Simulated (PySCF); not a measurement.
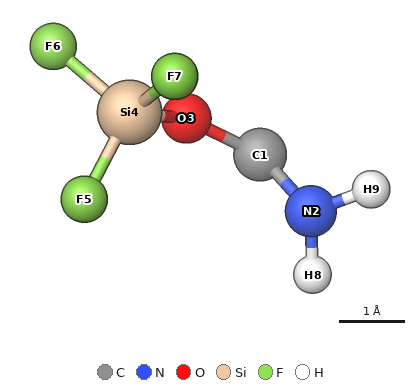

**Figure 1.** The structure as given in the input (ball-and-stick view, seen at a tilt; atoms are numbered from 1 in the order of the input).

# Run report: CH2F3NOSi, geometry relaxation

System: CH2F3NOSi, multiplicity 3.
Method: PBE0-D3(BJ)/def2-SVP geometry optimisation, gas phase (PySCF 2.14.0).

### What the program printed
```
step   0  E = -757.35677356  max force = 0.071594
step   1  E = -757.36416738  max force = 0.013476
step   2  E = -757.36488381  max force = 0.008983
step   3  E = -757.36548018  max force = 0.004015
step   4  E = -757.36602157  max force = 0.005394
step   5  E = -757.36622582  max force = 0.003927
step   6  E = -757.36629567  max force = 0.000758
step   7  E = -757.36630047  max force = 0.000373
optimisation converged
```

### Trajectory as extended XYZ (Å, eV, eV/Å), 8 frames, from step=0 to step=7
```
9
Properties=species:S:1:pos:R:3:forces:R:3 step=0 energy=-20608.72752
C     1.1453    0.2171    0.8652   -0.9008   0.0580  -0.0614
N     1.8538    0.1989   -0.2936    0.1545   0.6900  -0.0229
O    -0.2156    0.0746    0.9239    3.6815   0.6699   1.7088
Si   -1.4769   -0.1808    0.0810   -3.5563  -0.4779  -1.2450
F    -1.8579    0.9241   -0.9986    0.2244   0.4195  -0.0923
F    -2.6886   -0.2335    1.1287    0.0871  -0.0239  -0.1614
F    -1.5122   -1.5340   -0.7459    0.2909  -0.4980  -0.1065
H     2.2979    1.0834   -0.5944   -0.3031  -0.4818   0.1953
H     2.4985   -0.5730   -0.3747    0.3217  -0.3559  -0.2146
9
Properties=species:S:1:pos:R:3:forces:R:3 step=1 energy=-20608.92872
C     1.1405    0.2353    0.8549    0.0844   0.0060  -0.1192
N     1.7979    0.1689   -0.3369   -0.0452  -0.1870   0.1121
O    -0.1895    0.1107    1.0100    0.3669   0.1292   0.6929
Si   -1.4978   -0.1644    0.1272   -0.0629  -0.0788  -0.6862
F    -1.7230    1.0094   -0.9340   -0.1121  -0.1597   0.0577
F    -2.7521   -0.2412    1.0961   -0.1180   0.0043   0.0158
F    -1.3704   -1.5400   -0.6764   -0.1384   0.1035   0.0318
H     2.2206    1.0277   -0.6750    0.0686   0.1529  -0.0815
H     2.4178   -0.6296   -0.4744   -0.0433   0.0296  -0.0235
9
Properties=species:S:1:pos:R:3:forces:R:3 step=2 energy=-20608.94821
C     1.1509    0.2264    0.8778    0.0542  -0.0279  -0.2094
N     1.7860    0.1779   -0.3267    0.0172   0.0292   0.0489
O    -0.1803    0.1100    1.0427    0.0632   0.0707   0.4619
Si   -1.4762   -0.1660    0.1228   -0.0873  -0.0464  -0.3638
F    -1.7028    0.9897   -0.9538    0.0050  -0.0495   0.0124
F    -2.7530   -0.2233    1.0667   -0.0346   0.0120   0.0467
F    -1.3739   -1.5489   -0.6673    0.0028   0.0311   0.0128
H     2.2125    1.0409   -0.6628   -0.0156  -0.0227  -0.0057
H     2.3807   -0.6297   -0.5079   -0.0049   0.0035  -0.0039
9
Properties=species:S:1:pos:R:3:forces:R:3 step=3 energy=-20608.96444
C     1.1525    0.2090    0.9081    0.0179  -0.0373  -0.1975
N     1.7462    0.1867   -0.3168    0.0246   0.1054  -0.0134
O    -0.1784    0.1085    1.1084   -0.1448   0.0141   0.2064
Si   -1.4396   -0.1673    0.1204   -0.0835  -0.0038  -0.0174
F    -1.6234    0.9685   -0.9810    0.0555   0.0587  -0.0316
F    -2.7575   -0.1965    1.0128    0.0752   0.0073   0.0208
F    -1.3333   -1.5587   -0.6493    0.0812  -0.0533  -0.0001
H     2.1673    1.0534   -0.6546   -0.0446  -0.0740   0.0224
H     2.3102   -0.6268   -0.5564    0.0184  -0.0171   0.0104
9
Properties=species:S:1:pos:R:3:forces:R:3 step=4 energy=-20608.97917
C     1.1425    0.2013    0.9427    0.0221  -0.0054  -0.0345
N     1.6586    0.1873   -0.3151    0.0104   0.0996  -0.1015
O    -0.1810    0.1166    1.2185   -0.2179  -0.0462  -0.1345
Si   -1.3718   -0.1656    0.1259   -0.0707   0.0266   0.2774
F    -1.4858    0.9585   -0.9939    0.0677   0.1412  -0.0574
F    -2.7451   -0.1873    0.9341    0.0887  -0.0088  -0.0083
F    -1.2134   -1.5603   -0.6255    0.1048  -0.1011   0.0095
H     2.0479    1.0554   -0.6870   -0.0384  -0.0813   0.0391
H     2.1921   -0.6289   -0.6080    0.0334  -0.0245   0.0102
9
Properties=species:S:1:pos:R:3:forces:R:3 step=5 energy=-20608.98473
C     1.1348    0.2215    0.9447    0.0111   0.0232   0.0174
N     1.6258    0.1728   -0.3229   -0.0046   0.0344  -0.0757
O    -0.1844    0.1304    1.2481   -0.1273  -0.0347  -0.1436
Si   -1.3532   -0.1591    0.1330   -0.0069   0.0076   0.2019
F    -1.4586    0.9803   -0.9746    0.0305   0.0785  -0.0164
F    -2.7384   -0.2164    0.9173    0.0568  -0.0051  -0.0289
F    -1.1432   -1.5440   -0.6259    0.0374  -0.0612   0.0116
H     1.9887    1.0337   -0.7328   -0.0075  -0.0319   0.0283
H     2.1725   -0.6422   -0.5954    0.0105  -0.0109   0.0054
9
Properties=species:S:1:pos:R:3:forces:R:3 step=6 energy=-20608.98663
C     1.1320    0.2376    0.9362   -0.0085   0.0127   0.0076
N     1.6184    0.1701   -0.3335   -0.0069  -0.0048  -0.0170
O    -0.1856    0.1376    1.2457   -0.0142  -0.0087  -0.0172
Si   -1.3545   -0.1599    0.1394    0.0390   0.0094   0.0225
F    -1.4626    0.9913   -0.9585   -0.0049  -0.0106   0.0088
F    -2.7376   -0.2365    0.9220    0.0008  -0.0047  -0.0114
F    -1.1220   -1.5421   -0.6208   -0.0129  -0.0007   0.0082
H     1.9838    1.0254   -0.7500    0.0064   0.0075  -0.0030
H     2.1719   -0.6464   -0.5891    0.0012  -0.0001   0.0014
9
Properties=species:S:1:pos:R:3:forces:R:3 step=7 energy=-20608.98676
C     1.1324    0.2416    0.9332    0.0002   0.0105   0.0096
N     1.6154    0.1730   -0.3381   -0.0074  -0.0052  -0.0063
O    -0.1839    0.1381    1.2471    0.0054  -0.0051  -0.0018
Si   -1.3528   -0.1623    0.1429    0.0192   0.0062  -0.0075
F    -1.4627    0.9886   -0.9552   -0.0056  -0.0122   0.0047
F    -2.7362   -0.2408    0.9242   -0.0074  -0.0030   0.0010
F    -1.1200   -1.5454   -0.6159   -0.0080   0.0010   0.0062
H     1.9824    1.0279   -0.7541    0.0022   0.0063  -0.0056
H     2.1692   -0.6437   -0.5926    0.0014   0.0015  -0.0003
```

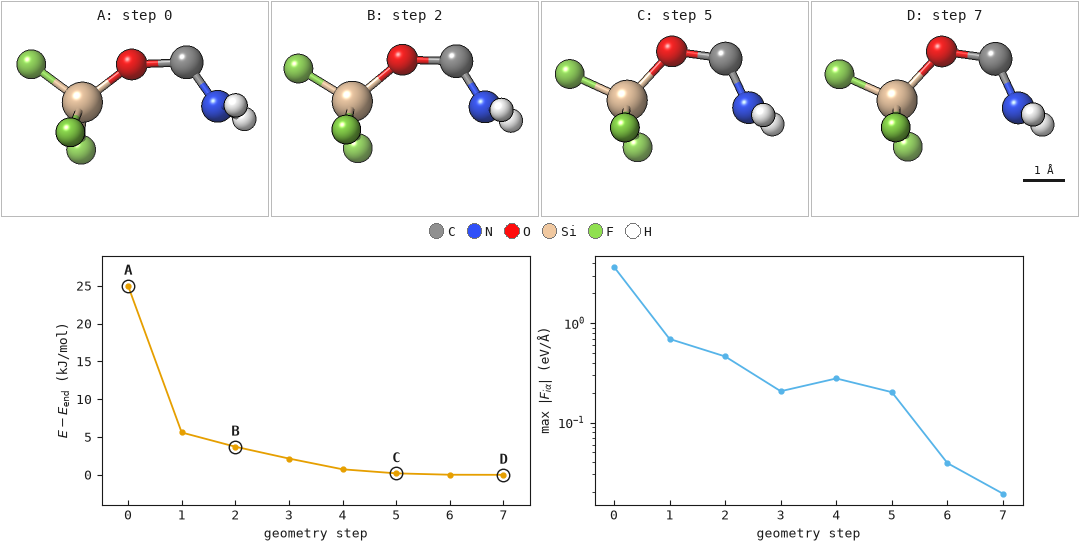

**Figure 2.** Frames of the relaxation (ball-and-stick view, seen on its broad side) above the curves, on which the letters mark them (steps are counted from 0).

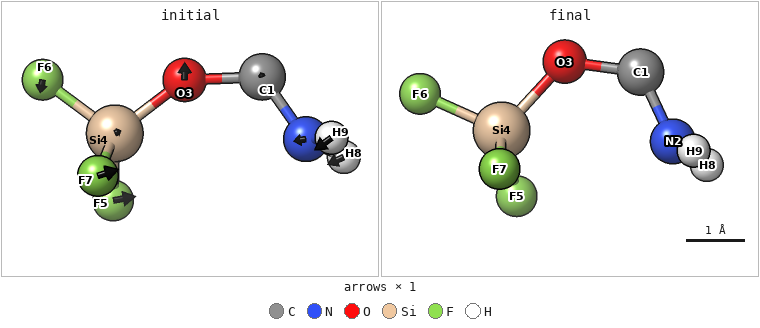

**Figure 3.** Before (left) and after (right) the relaxation, at one scale (ball-and-stick view, seen on its broad side). The black arrows give the displacements, at true length. F5 moves most after the best rigid fit: 0.42 Å. Largest moves by element: F 0.42 Å, H 0.39 Å, O 0.33 Å, N 0.24 Å, Si 0.13 Å, C 0.09 Å. Distances before and after: O3–Si4 1.538 → 1.636 Å, N2–H8 1.034 → 1.019 Å, C1–O3 1.370 → 1.357 Å, Si4–F6 1.603 → 1.591 Å. Among the angles that change: C1–O3–Si4 143.9° → 123.4°, O3–Si4–F5 116.9° → 112.4°, F5–Si4–F7 103.5° → 108.0°. Over 7 geometry steps the energy falls by 25.0 kJ/mol. Largest force component: 3.7 eV/Å at the start, 0.019 eV/Å at the end. (Atoms are counted from 1 in the order of the input.)

This output came from the following input.

### Input
```
{"job": {"xc": "PBE0", "basis": "def2-SVP", "d3": "d3bj", "grid": 2, "kind": "geom", "shake": 0.01}, "charge": 0, "multiplicity": 3}
C      1.145261     0.217088     0.865167
N      1.853814     0.198856    -0.293585
O     -0.215598     0.074648     0.923874
Si    -1.476861    -0.180755     0.080961
F     -1.857951     0.924141    -0.998635
F     -2.688599    -0.233511     1.128680
F     -1.512213    -1.533980    -0.745941
H      2.297891     1.083416    -0.594355
H      2.498504    -0.573050    -0.374715
```

The first line tells a small driver script what to run in PySCF; the rest is the geometry in Å.

Launch command:
```bash
OMP_NUM_THREADS=1 python <driver script> task.json out
```

### Key numbers

| quantity | value |
| --- | --- |
| outcome | converged |
| total energy | −757.366300 hartree |
| ⟨S²⟩ | 2.004 |
| dipole moment | 3.07 D |
| point group | C1 |
| hardware | 1 CPU thread, shared host |
| wall time | 71 s |
| peak memory | 0.58 GiB |

Hardware: one thread of Arm Neoverse V2. The machine was shared with other jobs.
